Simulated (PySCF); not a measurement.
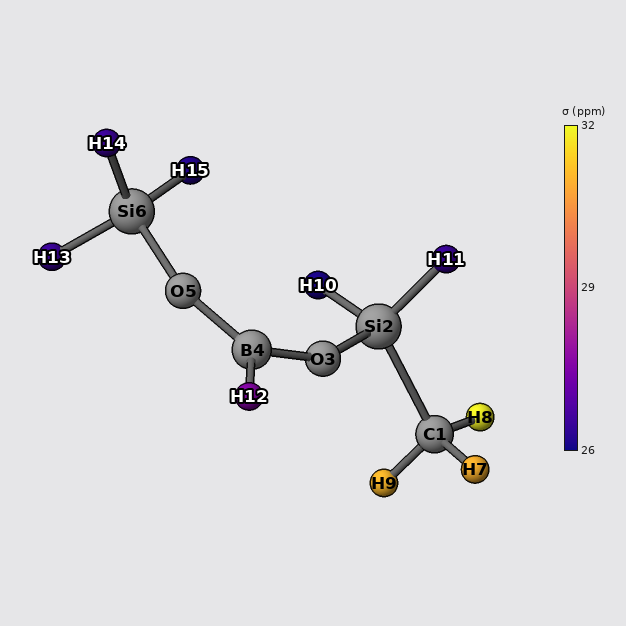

Atoms are coloured by their isotropic NMR shieldings (H only, the others grey). The computed structure is the end point of a GFN2-xTB optimisation. No frequency run is at hand to confirm it as a minimum. Method: GIAO PBE0/pcSseg-1 NMR shielding, non-relativistic, gas phase (PySCF 2.14.0).

List the isotropic NMR shieldings of the H atoms.

```tsv
atom	σ (ppm)
H7	31.00
H8	31.90
H9	31.09
H10	26.16
H11	26.52
H12	27.64
H13	26.55
H14	26.55
H15	26.25
```

The geometry is semi-empirical. Around B, Si such bond lengths and angles can be off by a tenth of an ångström or more and by several degrees, and values that hang on the shape move with them.

Time and hardware: a run of the PBE0/pcSseg-1 NMR shielding calculation behind this took 33 s of wall time on one thread of Arm Neoverse N1. Shared host.
